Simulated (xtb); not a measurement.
# C$_{4}$H$_{14}$Ga$_{2}$: geometry relaxation (part 1 of 3)

- system: C$_{4}$H$_{14}$Ga$_{2}$
- method: GFN1-xTB (xtb 6.7.1 later snapshot)

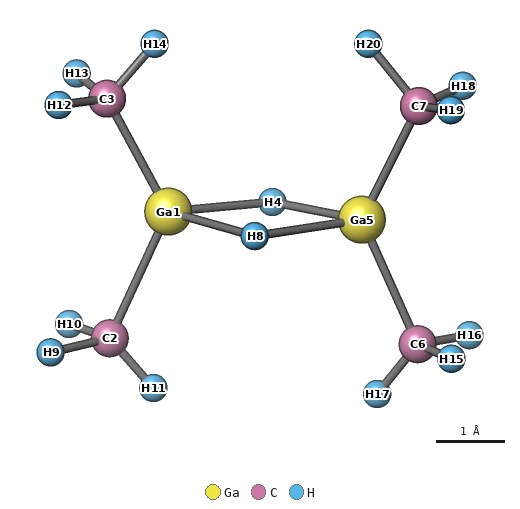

**Figure 1.** The input geometry (ball-and-stick view, seen at a tilt; atoms are numbered from 1 in the order of the input). Sticks mark near contacts. Bond lengths as drawn: C–Ga 1.93 to 2.14 Å, C–H 0.98 to 1.19 Å and Ga–H 1.83 to 1.92 Å.

### Input file (start.xyz)
```
20
start
Ga     0.69396     1.09747    -0.50469
C      2.32957     0.45527    -1.72109
C      0.18517     2.90118    -0.05570
H      0.70872    -0.10964     0.95200
Ga    -0.82829    -1.09623     0.54812
C     -0.18998    -2.95587    -0.03027
C     -2.37934    -0.56164     1.62697
H     -0.74739     0.07262    -0.96750
H      2.24950     1.07953    -2.73390
H      3.27568     0.91300    -1.24129
H      2.42692    -0.52315    -1.81475
H     -0.05299     3.48669    -0.95128
H      0.97718     3.35427     0.58255
H     -0.60477     2.92018     0.68060
H     -0.96639    -3.36192    -0.45881
H     -0.04686    -3.54278     0.86871
H      0.72995    -3.04079    -0.49749
H     -2.20966    -0.96026     2.61109
H     -3.29429    -0.83295     1.21152
H     -2.41376     0.59647     1.86670
```

Machine: 1 thread of Arm Neoverse V1, 24 GiB of memory available, shared host.

Run as:
```bash
xtb -o sloppy --gfn 1 -- start.xyz | tee out.txt
```

### Log
```
* xtb version 6.7.1
   ID    Z sym.   atoms
    1   31 Ga     1, 5
    2    6 C      2, 3, 6, 7
    3    1 H      4, 8-20

           -------------------------------------------------
          |                Calculation Setup                |
           -------------------------------------------------

          program call               : xtb -o sloppy --gfn 1 -- start.xyz
          coordinate file            : start.xyz
          omp threads                :                     1

molecular fragmentation (1/2 indicates fragments):
11111112111111111111
# atoms in fragment 1/2:    19     1
 fragment masses (1/2) :      200.59        1.01
CMA distance (Bohr)    :   2.278
constraining FC (au)   :  0.0500

           -------------------------------------------------
          |                 G F N 1 - x T B                 |
           -------------------------------------------------

      * Hamiltonian:
        H0-scaling (s, p, d)           1.850000    2.250000    2.000000
        zeta-weighting                 0.000000
      * Dispersion:
        s8                             2.400000
        a1                             0.630000
        a2                             5.000000
        s9                             0.000000
      * Repulsion:
        kExp                           1.500000
        rExp                           1.000000
      * Coulomb:
        alpha                          2.000000
        third order                    atomic
        anisotropic                    false
      * Halogen bond correction:
        rad-scale                      1.300000
        damping                        0.440000

          ...................................................
          :                      SETUP                      :
          :.................................................:
          :  # basis functions                  64          :
          :  # atomic orbitals                  62          :
          :  # shells                           42          :
          :  # electrons                        36          :
          :  # halogen bonds                     0          :
          :  max. iterations                   250          :
          :  Hamiltonian                  GFN1-xTB          :
          :  restarted?                      false          :
          :  GBSA solvation                  false          :
          :  PC potential                    false          :
          :  electronic temp.          300.0000000     K    :
          :  accuracy                    1.0000000          :
          :  -> integral cutoff          0.2500000E+02      :
          :  -> integral neglect         0.1000000E-07      :
          :  -> SCF convergence          0.1000000E-05 Eh   :
          :  -> wf. convergence          0.2000000E-04 e    :
          :  Broyden damping             0.4000000          :
          :  net charge                          0          :
          :  unpaired electrons                  0          :
          ...................................................

 iter      E             dE          RMSdq      gap      omega  full diag
   1    -18.8000784 -0.188001E+02  0.719E+00    4.93       0.0  T
   2    -18.8153567 -0.152784E-01  0.440E+00    4.90       1.0  T
   3    -18.8161390 -0.782284E-03  0.360E-01    4.89       1.0  T
   4    -18.8168375 -0.698433E-03  0.679E-02    4.87       1.0  T
   5    -18.8168783 -0.408730E-04  0.158E-02    4.89       1.4  T
   6    -18.8168796 -0.125519E-05  0.428E-03    4.89       5.2  T
   7    -18.8168797 -0.732390E-07  0.638E-04    4.89      35.1  T
   8    -18.8168797 -0.150485E-08  0.263E-04    4.89      85.1  T
   9    -18.8168797 -0.309591E-09  0.262E-05    4.89     853.0  T
  10    -18.8168797 -0.149214E-11  0.831E-06    4.89    2689.3  T

   *** convergence criteria satisfied after 10 iterations ***

         #    Occupation            Energy/Eh            Energy/eV
      -------------------------------------------------------------
         1        2.0000           -0.6149097             -16.7325
       ...           ...                  ...                  ...
        12        2.0000           -0.4956978             -13.4886
        13        2.0000           -0.4929764             -13.4146
        14        2.0000           -0.4853905             -13.2081
        15        2.0000           -0.4324898             -11.7686
        16        2.0000           -0.4233157             -11.5190
        17        2.0000           -0.4097651             -11.1503
        18        2.0000           -0.4015129             -10.9257 (HOMO)
        19                         -0.2219710              -6.0401 (LUMO)
        20                         -0.1620143              -4.4086
        21                         -0.1542848              -4.1983
        22                         -0.1466383              -3.9902
        23                         -0.1305401              -3.5522
       ...                                ...                  ...
        62                          1.4127198              38.4421
      -------------------------------------------------------------
                  HL-Gap            0.1795419 Eh            4.8856 eV
             Fermi-level           -0.3117420 Eh           -8.4829 eV

 SCC (total)                   0 d,  0 h,  0 min,  0.021 sec
 SCC setup                      ...        0 min,  0.000 sec (  0.621%)
 Dispersion                     ...        0 min,  0.000 sec (  0.269%)
 classical contributions        ...        0 min,  0.000 sec (  0.092%)
 integral evaluation            ...        0 min,  0.004 sec ( 21.709%)
 iterations                     ...        0 min,  0.006 sec ( 30.860%)
 molecular gradient             ...        0 min,  0.009 sec ( 45.574%)
 printout                       ...        0 min,  0.000 sec (  0.797%)

         :::::::::::::::::::::::::::::::::::::::::::::::::::::
         ::                     SUMMARY                     ::
         :::::::::::::::::::::::::::::::::::::::::::::::::::::
         :: total energy             -18.556112896348 Eh    ::
         :: gradient norm              0.256299641301 Eh/a0 ::
         :: HOMO-LUMO gap              4.885582695275 eV    ::
         ::.................................................::
         :: SCC energy               -18.816879654809 Eh    ::
         :: -> electrostatic           0.007821834328 Eh    ::
         :: repulsion energy           0.267669353929 Eh    ::
         :: dispersion energy         -0.006902595468 Eh    ::
         :: halogen bond corr.         0.000000000000 Eh    ::
         :: add. restraining           0.000000000000 Eh    ::
         :: total charge              -0.000000000000 e     ::
         :::::::::::::::::::::::::::::::::::::::::::::::::::::

      -----------------------------------------------------------
     |                   =====================                   |
     |                        A N C O P T                        |
     |                   =====================                   |
     |               Approximate Normal Coordinate               |
     |                Rational Function Optimizer                |
      -----------------------------------------------------------

          ...................................................
          :                      SETUP                      :
          :.................................................:
          :   optimization level            sloppy          :
          :   max. optcycles                   200          :
          :   ANC micro-cycles                  20          :
          :   degrees of freedom                54          :
          :.................................................:
          :   RF solver                   davidson          :
          :   write xtbopt.log                true          :
          :   linear?                        false          :
          :   energy convergence         0.1000000E-03 Eh   :
          :   grad. convergence          0.6000000E-02 Eh/α :
          :   maximum RF displ.          1.0000000          :
          :   Hlow (freq-cutoff)         0.1000000E-01      :
          :   Hmax (freq-cutoff)         5.0000000          :
          :   S6 in model hess.         20.0000000          :
          ...................................................

generating ANC from exact Hessian ...
Using Lindh-Hessian (1995)
 Shifting diagonal of input Hessian by    1.0046321377977056E-002
 Lowest  eigenvalues of input Hessian
    0.010000    0.000000    0.000000    0.000000    0.000000    0.000000
    0.000000    0.010097    0.010589    0.010656    0.010964    0.010984
    0.011338    0.011662    0.011721    0.011845    0.012208    0.012659
 Highest eigenvalues
    0.967831    1.133564    1.143065    1.214573    1.304051    1.481854

........................................................................
.............................. CYCLE    1 ..............................
........................................................................

 iter      E             dE          RMSdq      gap      omega  full diag
   1    -18.8168797 -0.188169E+02  0.137E-06    4.89       0.0  T
   2    -18.8168797  0.390799E-13  0.707E-07    4.89   31618.3  T
   3    -18.8168797  0.355271E-14  0.180E-07    4.89  100000.0  T
     SCC iter.                  ...        0 min,  0.002 sec
     gradient                   ...        0 min,  0.009 sec
 * total energy  :   -18.5561129 Eh     change       -0.3197442E-12 Eh
   gradient norm :     0.2562996 Eh/α   predicted     0.0000000E+00 (-100.00%)
   displ. norm   :     0.3693430 α      lambda       -0.6990390E-01
   maximum displ.:     0.1225379 α      in ANC's #53, #34, #47, ...

........................................................................
.............................. CYCLE    2 ..............................
........................................................................

 iter      E             dE          RMSdq      gap      omega  full diag
   1    -18.8183915 -0.188184E+02  0.194E-01    5.07       0.0  T
   2    -18.8189222 -0.530647E-03  0.780E-02    5.08       1.0  T
   3    -18.8189394 -0.172432E-04  0.370E-02    5.08       1.0  T
   4    -18.8189408 -0.136607E-05  0.795E-03    5.08       2.8  T
   5    -18.8189409 -0.157282E-06  0.261E-03    5.08       8.6  T
   6    -18.8189409 -0.104696E-07  0.404E-04    5.08      55.3  T
   7    -18.8189409 -0.681993E-09  0.493E-05    5.08     453.4  T
   8    -18.8189409 -0.575184E-11  0.154E-05    5.08    1454.4  T
     SCC iter.                  ...        0 min,  0.005 sec
     gradient                   ...        0 min,  0.009 sec
 * total energy  :   -18.6011137 Eh     change       -0.4500077E-01 Eh
   gradient norm :     0.0770214 Eh/α   predicted    -0.3972276E-01 ( -11.73%)
   displ. norm   :     0.2715309 α      lambda       -0.1291811E-01
   maximum displ.:     0.0947730 α      in ANC's #16, #39, #30, ...

........................................................................
.............................. CYCLE    3 ..............................
........................................................................

 iter      E             dE          RMSdq      gap      omega  full diag
   1    -18.8232546 -0.188233E+02  0.898E-02    5.18       0.0  T
   2    -18.8233672 -0.112609E-03  0.407E-02    5.17       1.0  T
   3    -18.8233702 -0.298730E-05  0.198E-02    5.17       1.1  T
   4    -18.8233704 -0.248703E-06  0.330E-03    5.17       6.8  T
   5    -18.8233705 -0.380100E-07  0.123E-03    5.17      18.1  T
   6    -18.8233705 -0.346058E-08  0.178E-04    5.17     125.6  T
   7    -18.8233705 -0.107832E-09  0.335E-05    5.17     667.4  T
     SCC iter.                  ...        0 min,  0.004 sec
     gradient                   ...        0 min,  0.009 sec
 * total energy  :   -18.6081046 Eh     change       -0.6990889E-02 Eh
   gradient norm :     0.0145490 Eh/α   predicted    -0.6935279E-02 (  -0.80%)
   displ. norm   :     0.1502669 α      lambda       -0.9457749E-03
   maximum displ.:     0.0806474 α      in ANC's #13, #16, #14, ...

........................................................................
.............................. CYCLE    4 ..............................
........................................................................
```

Time and hardware: the xtb run behind this (20 atoms in its input) took 0.17 s of wall time on one thread of Arm Neoverse V1. The machine was shared with other jobs, which can slow a run.
